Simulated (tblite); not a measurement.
Geometry relaxation, with input and output: C4H10BNO (part 1 of 4)

System: C4H10BNO.
Method: GFN2-xTB geometry optimisation, gas phase (tblite 0.8.0).

It belongs to a series of runs on one base structure; here: H on B replaced by CH2OCH3.

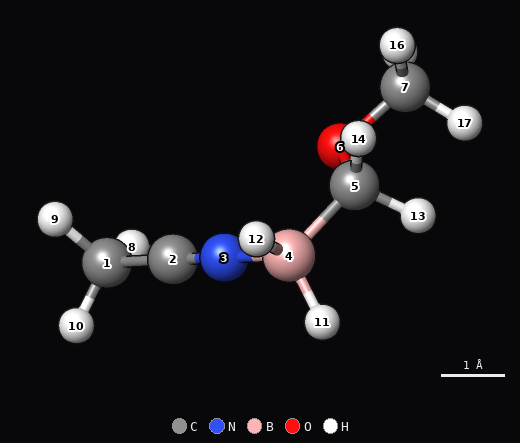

**Figure 1.** The input geometry (ball-and-stick view, seen at a tilt; atoms are numbered from 1 in the order of the input).

The input
```
{"job": {"kind": "relax", "xc": "GFN2-xTB", "basis": "xTB"}, "charge": 0, "multiplicity": 1}
C      3.326000     0.650400     0.275100
C      2.017200     0.342200    -0.354500
N      1.000700     0.090700    -0.855200
B     -0.300900    -0.213900    -1.536500
C     -1.446000     0.009500    -0.472500
O     -1.013700     0.359300     0.791400
C     -2.200600     0.514400     1.534200
H      3.329300     0.405600     1.343800
H      3.548300     1.736500     0.089300
H      4.150600     0.116700    -0.256700
H     -0.314300    -1.334200    -1.957900
H     -0.446900     0.524600    -2.457000
H     -1.994600    -0.967500    -0.323200
H     -2.169600     0.757100    -0.848500
H     -1.968600     0.798800     2.573700
H     -2.769600     1.320200     1.009400
H     -2.754200    -0.448900     1.435100
```

The first line tells a small driver script what to run in tblite; the rest is the geometry in Å.

Run on 1 CPU thread, shared host.

Command:
```bash
OMP_NUM_THREADS=1 python <driver script> task.json out
```

What the program printed
```
step      E/eV     max force
  0    -593.82656    1.518
  1    -593.97191    0.891
  2    -594.02845    3.194
  3    -594.09974    1.783
  4    -594.14817    0.867
  5    -594.21246    0.509
  6    -594.24499    0.635
  7    -594.27577    0.420
  8    -594.29268    0.298
  9    -594.30482    0.228
 10    -594.31385    0.262
 11    -594.31977    0.196
 12    -594.32364    0.123
 13    -594.32694    0.145
 14    -594.33032    0.190
 15    -594.33342    0.156
 16    -594.33568    0.111
 17    -594.33743    0.114
 18    -594.33916    0.101
 19    -594.34111    0.116
 20    -594.34303    0.099
 21    -594.34446    0.081
 22    -594.34535    0.063
 23    -594.34595    0.059
 24    -594.34647    0.053
 25    -594.34699    0.059
 26    -594.34749    0.062
 27    -594.34801    0.064
 28    -594.34863    0.084
 29    -594.34946    0.084
 30    -594.35043    0.087
 31    -594.35126    0.066
 32    -594.35182    0.050
 33    -594.35222    0.049
 34    -594.35263    0.057
 35    -594.35312    0.070
 36    -594.35362    0.066
 37    -594.35412    0.058
 38    -594.35472    0.067
 39    -594.35555    0.086
 40    -594.35655    0.083
 41    -594.35749    0.077
 42    -594.35826    0.071
 43    -594.35904    0.080
 44    -594.36022    0.119
 45    -594.36192    0.127
 46    -594.36384    0.106
 47    -594.36561    0.090
 48    -594.36736    0.088
 49    -594.36949    0.117
 50    -594.37200    0.119
 51    -594.37404    0.098
 52    -594.37512    0.074
 53    -594.37571    0.096
 54    -594.37622    0.067
 55    -594.37670    0.061
 56    -594.37720    0.043
 57    -594.37734    0.033
 58    -594.37746    0.022
 59    -594.37752    0.018
 60    -594.37758    0.020
 61    -594.37767    0.022
 62    -594.37775    0.020
 63    -594.37783    0.018
 64    -594.37789    0.024
 65    -594.37799    0.031
 66    -594.37814    0.037
 67    -594.37836    0.035
 68    -594.37863    0.043
 69    -594.37892    0.046
 70    -594.37924    0.042
 71    -594.37952    0.038
 72    -594.37970    0.030
 73    -594.37979    0.024
 74    -594.37984    0.019
 75    -594.37989    0.017
 76    -594.37994    0.024
 77    -594.37997    0.025
 78    -594.38000    0.017
 79    -594.38003    0.014
 80    -594.38007    0.017
 81    -594.38011    0.031
 82    -594.38016    0.033
 83    -594.38020    0.025
 84    -594.38025    0.016
 85    -594.38030    0.021
 86    -594.38036    0.033
 87    -594.38044    0.038
 88    -594.38054    0.035
 89    -594.38067    0.030
 90    -594.38083    0.040
 91    -594.38106    0.062
 92    -594.38142    0.083
 93    -594.38192    0.090
 94    -594.38246    0.066
 95    -594.38289    0.042
 96    -594.38042    0.241
 97    -594.38325    0.034
 98    -594.38342    0.031
 99    -594.38371    0.086
100    -594.38399    0.028
101    -594.38414    0.028
102    -594.38460    0.057
103    -594.38489    0.032
104    -594.38534    0.057
105    -594.38571    0.065
106    -594.38613    0.086
107    -594.38651    0.061
108    -594.38721    0.104
109    -594.38803    0.048
110    -594.38868    0.062
111    -594.38996    0.077
112    -594.39152    0.098
113    -594.39360    0.119
114    -594.38763    0.344
115    -594.39630    0.103
116    -594.39755    0.098
117    -594.39991    0.178
118    -594.40161    0.103
119    -594.40317    0.081
120    -594.40641    0.100
121    -594.40764    0.122
122    -594.40929    0.126
123    -594.41104    0.079
124    -594.41209    0.148
125    -594.41296    0.074
126    -594.41330    0.106
127    -594.41400    0.054
128    -594.41453    0.045
129    -594.41511    0.046
130    -594.41559    0.051
131    -594.41602    0.058
132    -594.41646    0.051
133    -594.41689    0.050
134    -594.41739    0.066
135    -594.41804    0.087
136    -594.41909    0.122
137    -594.42040    0.118
138    -594.42177    0.090
139    -594.42266    0.077
140    -594.42312    0.049
141    -594.42348    0.048
142    -594.42382    0.034
143    -594.42401    0.015
144    -594.42405    0.013
145    -594.42407    0.009
```

Trajectory as extended XYZ (Å, eV, eV/Å), 48 of the 146 frames kept, from step=0 to step=145
```
17
Properties=species:S:1:pos:R:3:forces:R:3 step=0 energy=-593.82656
C     3.3260    0.6504    0.2751   -0.5160   0.3750  -1.2950
C     2.0172    0.3422   -0.3545    0.1380  -0.1440   0.1220
N     1.0007    0.0907   -0.8552    0.9170   0.0880   0.0170
B    -0.3009   -0.2139   -1.5365    1.2330  -0.1300  -0.8750
C    -1.4460    0.0095   -0.4725   -0.9220  -1.1420  -0.3100
O    -1.0137    0.3593    0.7914   -0.2220   0.6280   1.2500
C    -2.2006    0.5144    1.5342    0.2650   0.3060  -0.0480
H     3.3293    0.4056    1.3438   -0.0940   0.1350  -0.4250
H     3.5483    1.7365    0.0893   -0.3750  -0.8220   0.4500
H     4.1506    0.1167   -0.2567   -0.7670   0.0550   0.4330
H    -0.3143   -1.3342   -1.9579    0.4560  -0.0020   0.2200
H    -0.4469    0.5246   -2.4570    0.3990   0.2630  -0.0340
H    -1.9946   -0.9675   -0.3232   -0.0920   0.5840  -0.4790
H    -2.1696    0.7571   -0.8485   -0.0650  -0.1820   0.1190
H    -1.9686    0.7988    2.5737   -0.1500  -0.2480  -0.4270
H    -2.7696    1.3202    1.0094   -0.1460  -0.3610   0.7110
H    -2.7542   -0.4489    1.4351   -0.0580   0.5950   0.5690
17
Properties=species:S:1:pos:R:3:forces:R:3 step=3 energy=-594.09974
C     3.2960    0.6578    0.2307    0.0020  -0.2170   0.3820
C     2.0279    0.3344   -0.3507    1.0220   0.2480   0.4120
N     1.0416    0.0899   -0.8672   -1.3880  -0.4600  -1.0200
B    -0.2345   -0.2182   -1.5724   -0.1900   0.1120   0.3160
C    -1.4604   -0.0271   -0.4822    0.7280   0.5650  -0.0030
O    -1.0264    0.3832    0.8250    0.0570  -0.2560  -0.6920
C    -2.1967    0.5292    1.5406   -0.1650  -0.0420   0.0930
H     3.3196    0.4190    1.2966   -0.1980  -0.0070  -0.0370
H     3.5234    1.7035    0.1139   -0.1250   0.5250  -0.0580
H     4.1050    0.1128   -0.2377    0.0500  -0.3300  -0.2720
H    -0.2748   -1.3405   -1.9464    0.5210  -0.1450  -0.0330
H    -0.4135    0.5463   -2.4629    0.4390   0.1400  -0.0560
H    -2.0137   -0.9512   -0.3520   -0.2490  -0.3500  -0.1130
H    -2.1729    0.7392   -0.8406    0.0720  -0.1960  -0.0370
H    -1.9771    0.7862    2.5588    0.1100   0.1290   0.5390
H    -2.7889    1.3058    1.0574   -0.4360   0.3260   0.2100
H    -2.7615   -0.4088    1.4792   -0.2500  -0.0400   0.3700
17
Properties=species:S:1:pos:R:3:forces:R:3 step=6 energy=-594.24499
C     3.2875    0.6551    0.2271    0.0580   0.1230  -0.1300
C     2.0253    0.3275   -0.3642   -0.3570  -0.0500  -0.2930
N     1.0442    0.0734   -0.9139    0.5090   0.1180   0.2340
B    -0.2187   -0.2154   -1.5764   -0.2370  -0.1200  -0.2120
C    -1.4316   -0.0223   -0.4911   -0.5350  -0.3300  -0.0920
O    -1.0354    0.3798    0.8033   -0.2090   0.0460   0.3770
C    -2.2043    0.5393    1.5562   -0.0430   0.0650   0.1390
H     3.2946    0.4216    1.2816   -0.1330  -0.1280   0.3330
H     3.4961    1.7230    0.1222   -0.0690  -0.0730  -0.1060
H     4.0822    0.0823   -0.2512   -0.0120   0.0110  -0.0910
H    -0.2016   -1.3528   -1.9430    0.2500   0.0950  -0.0660
H    -0.3510    0.5689   -2.4703    0.2360  -0.0780   0.0150
H    -2.0324   -0.9579   -0.3833    0.3310   0.1490  -0.1110
H    -2.1670    0.7157   -0.8448    0.0530   0.1250  -0.2410
H    -1.9697    0.7899    2.5903    0.1710   0.0660  -0.0710
H    -2.8362    1.3245    1.1082    0.0350   0.0230   0.1880
H    -2.7889   -0.3910    1.5391   -0.0480  -0.0420   0.1260
17
Properties=species:S:1:pos:R:3:forces:R:3 step=9 energy=-594.30482
C     3.2816    0.6565    0.2220   -0.0600  -0.0840   0.1050
C     2.0262    0.3283   -0.3833    0.1450   0.0850   0.0790
N     1.0576    0.0659   -0.9386   -0.2120   0.0220   0.0800
B    -0.2201   -0.2232   -1.5936    0.1500   0.0270   0.1040
C    -1.4482   -0.0341   -0.5026    0.0490   0.1840  -0.0010
O    -1.0659    0.3778    0.8133   -0.1130  -0.0610  -0.1050
C    -2.2203    0.5487    1.5831   -0.0790  -0.0680   0.0620
H     3.2632    0.4137    1.2878   -0.0400  -0.0200  -0.1070
H     3.4714    1.7268    0.1166    0.0630  -0.1070  -0.0710
H     4.0625    0.0676   -0.2661    0.0230   0.1660   0.0660
H    -0.1263   -1.3545   -1.9509   -0.0260   0.0000  -0.1360
H    -0.2849    0.5765   -2.4769   -0.0240  -0.1020  -0.0610
H    -2.0216   -0.9627   -0.4141   -0.0210  -0.2080   0.0200
H    -2.1607    0.7130   -0.8743   -0.0490   0.0950  -0.1610
H    -1.9453    0.8005    2.6056    0.1460   0.0680  -0.0180
H    -2.8642    1.3393    1.1656    0.0730   0.0210   0.0750
H    -2.8119   -0.3786    1.5966   -0.0250  -0.0170   0.0700
17
Properties=species:S:1:pos:R:3:forces:R:3 step=12 energy=-594.32364
C     3.2772    0.6523    0.2283    0.0150   0.0290  -0.0440
C     2.0283    0.3348   -0.3864   -0.0410  -0.0290   0.0460
N     1.0503    0.0711   -0.9254   -0.0500   0.0330   0.0940
B    -0.2128   -0.2242   -1.5897   -0.0030   0.0120  -0.0010
C    -1.4597   -0.0283   -0.5095    0.0200  -0.0710  -0.0980
O    -1.0868    0.3717    0.8098    0.0530   0.0130  -0.1080
C    -2.2304    0.5451    1.5970    0.0780   0.0090  -0.0420
H     3.2498    0.4059    1.2888   -0.0040  -0.0060  -0.0050
H     3.4736    1.7165    0.1056    0.0500   0.0420   0.0480
H     4.0644    0.0821   -0.2639    0.0760  -0.0110   0.0520
H    -0.1107   -1.3514   -1.9690   -0.0480   0.0290  -0.0070
H    -0.2707    0.5635   -2.4846   -0.0390  -0.0360  -0.0280
H    -2.0129   -0.9781   -0.4216   -0.0590   0.0840  -0.0680
H    -2.1634    0.7238   -0.9031   -0.0080  -0.1060   0.0050
H    -1.9193    0.8113    2.6060    0.0610  -0.0240   0.0040
H    -2.8621    1.3463    1.1885   -0.0530   0.0130   0.0470
H    -2.8218   -0.3808    1.6193   -0.0470   0.0210   0.1070
17
Properties=species:S:1:pos:R:3:forces:R:3 step=15 energy=-594.33342
C     3.2769    0.6532    0.2268    0.0710   0.0340   0.0190
C     2.0259    0.3346   -0.3806   -0.0280  -0.0070  -0.0280
N     1.0384    0.0784   -0.9054    0.0650   0.0130   0.0290
B    -0.2070   -0.2233   -1.5899   -0.1220  -0.0330  -0.0910
C    -1.4625   -0.0333   -0.5265   -0.1130  -0.0430   0.0160
O    -1.0927    0.3703    0.7921   -0.0360   0.0040   0.0610
C    -2.2257    0.5446    1.5995    0.0170   0.0320  -0.0010
H     3.2414    0.4021    1.2847    0.0260   0.0130   0.0670
H     3.4812    1.7166    0.1082   -0.0020   0.0470   0.0490
H     4.0748    0.0882   -0.2539    0.0170  -0.0510   0.0030
H    -0.1070   -1.3467   -1.9796    0.0030  -0.0090   0.0470
H    -0.2670    0.5526   -2.4941   -0.0020   0.0340  -0.0030
H    -2.0206   -0.9778   -0.4378   -0.0500  -0.0040  -0.0610
H    -2.1677    0.7135   -0.9197   -0.0440  -0.0160  -0.0420
H    -1.8944    0.8129    2.6047    0.0650  -0.0410  -0.0840
H    -2.8687    1.3505    1.2112    0.0310  -0.0440   0.0130
H    -2.8323   -0.3750    1.6504    0.1000   0.0700   0.0050
17
Properties=species:S:1:pos:R:3:forces:R:3 step=19 energy=-594.34111
C     3.2834    0.6566    0.2316   -0.0700  -0.0260   0.0110
C     2.0272    0.3368   -0.3788    0.0180   0.0250   0.0000
N     1.0314    0.0839   -0.8914   -0.0150  -0.0130  -0.0670
B    -0.2166   -0.2246   -1.5969    0.0830   0.0280   0.0760
C    -1.4823   -0.0405   -0.5393    0.0030   0.0080  -0.0630
O    -1.1037    0.3659    0.7779    0.0160  -0.0300  -0.1110
C    -2.2182    0.5492    1.6026    0.0280  -0.0150   0.0020
H     3.2413    0.4036    1.2915    0.0270   0.0260  -0.0090
H     3.4867    1.7231    0.1204   -0.0100  -0.0470   0.0190
H     4.0836    0.0857   -0.2438   -0.0560   0.0250   0.0200
H    -0.1022   -1.3482   -1.9793    0.0030  -0.0100   0.0390
H    -0.2640    0.5518   -2.5028   -0.0060   0.0120   0.0380
H    -2.0410   -0.9843   -0.4613   -0.0420  -0.0160   0.0180
H    -2.1836    0.7044   -0.9422   -0.0530   0.0160   0.0180
H    -1.8560    0.8103    2.5944    0.0660   0.0510   0.0530
H    -2.8698    1.3511    1.2307    0.0090   0.0530  -0.0270
H    -2.8233   -0.3633    1.6768    0.0010  -0.0860  -0.0190
17
Properties=species:S:1:pos:R:3:forces:R:3 step=22 energy=-594.34535
C     3.2807    0.6566    0.2372   -0.0170   0.0080   0.0040
C     2.0271    0.3408   -0.3789   -0.0580  -0.0040   0.0250
N     1.0300    0.0868   -0.8900    0.0150   0.0150  -0.0040
B    -0.2164   -0.2232   -1.5947   -0.0230  -0.0190  -0.0250
C    -1.4980   -0.0446   -0.5529    0.0060  -0.0120  -0.0330
O    -1.1088    0.3600    0.7593    0.0200   0.0170  -0.0080
C    -2.2089    0.5504    1.6034    0.0280  -0.0260  -0.0220
H     3.2468    0.4085    1.2972   -0.0370  -0.0210   0.0230
H     3.4888    1.7218    0.1316   -0.0140  -0.0040  -0.0200
H     4.0815    0.0861   -0.2351   -0.0290   0.0030  -0.0130
H    -0.1016   -1.3507   -1.9713    0.0180   0.0330   0.0220
H    -0.2655    0.5541   -2.5017    0.0120  -0.0250   0.0450
H    -2.0599   -0.9903   -0.4730    0.0220   0.0560   0.0000
H    -2.2021    0.7018   -0.9531   -0.0010  -0.0170   0.0210
H    -1.8243    0.8137    2.5896    0.0030   0.0230  -0.0430
H    -2.8647    1.3550    1.2365    0.0490  -0.0170   0.0220
H    -2.8117   -0.3653    1.6862    0.0050  -0.0100   0.0070
17
Properties=species:S:1:pos:R:3:forces:R:3 step=25 energy=-594.34699
C     3.2763    0.6567    0.2403   -0.0100  -0.0020   0.0180
C     2.0219    0.3425   -0.3745   -0.0050   0.0060   0.0340
N     1.0287    0.0887   -0.8920   -0.0370   0.0040   0.0170
B    -0.2178   -0.2243   -1.5951   -0.0090   0.0050   0.0040
C    -1.5007   -0.0453   -0.5600    0.0110   0.0320   0.0480
O    -1.1070    0.3597    0.7511    0.0250  -0.0010   0.0190
C    -2.2024    0.5474    1.6011    0.0150   0.0060  -0.0030
H     3.2432    0.4076    1.3010   -0.0310  -0.0090  -0.0040
H     3.4869    1.7207    0.1325   -0.0190   0.0130  -0.0060
H     4.0757    0.0866   -0.2344   -0.0270  -0.0120  -0.0080
H    -0.0981   -1.3491   -1.9663    0.0160  -0.0400  -0.0170
H    -0.2641    0.5527   -2.4967    0.0020   0.0200  -0.0460
H    -2.0638   -0.9870   -0.4764    0.0010  -0.0260  -0.0040
H    -2.2084    0.6997   -0.9542    0.0050   0.0160  -0.0170
H    -1.8132    0.8180    2.5834    0.0170  -0.0160  -0.0230
H    -2.8572    1.3546    1.2406    0.0090  -0.0180  -0.0110
H    -2.8070   -0.3678    1.6897    0.0390   0.0220   0.0000
17
Properties=species:S:1:pos:R:3:forces:R:3 step=28 energy=-594.34863
C     3.2694    0.6573    0.2466   -0.0320  -0.0020  -0.0110
C     2.0124    0.3453   -0.3647   -0.0170   0.0040  -0.0100
N     1.0218    0.0932   -0.8879   -0.0270   0.0000   0.0260
B    -0.2214   -0.2253   -1.5969    0.0320   0.0070  -0.0200
C    -1.5056   -0.0439   -0.5647    0.0100  -0.0260  -0.0370
O    -1.1025    0.3586    0.7425    0.0110  -0.0100  -0.0170
C    -2.1907    0.5459    1.5987    0.0140   0.0290   0.0200
H     3.2337    0.4051    1.3064    0.0020   0.0130  -0.0030
H     3.4818    1.7213    0.1341   -0.0230  -0.0120   0.0250
H     4.0650    0.0853   -0.2333   -0.0330  -0.0100   0.0140
H    -0.0909   -1.3526   -1.9634   -0.0070   0.0040  -0.0110
H    -0.2617    0.5530   -2.4992   -0.0070  -0.0090  -0.0380
H    -2.0690   -0.9868   -0.4833    0.0150  -0.0020   0.0200
H    -2.2160    0.6992   -0.9604    0.0370   0.0180   0.0190
H    -1.7914    0.8208    2.5728    0.0350  -0.0050   0.0760
H    -2.8474    1.3522    1.2454   -0.0320   0.0190  -0.0470
H    -2.7945   -0.3671    1.6973    0.0230  -0.0190  -0.0070
```

The GFN2-xTB geometry optimisation behind this (17 atoms in its input) took 3.3 s (wall time) on one thread of Intel Xeon at 2.5 GHz, with a peak memory of 0.18 GiB. The machine was shared with other jobs, which can slow a run.
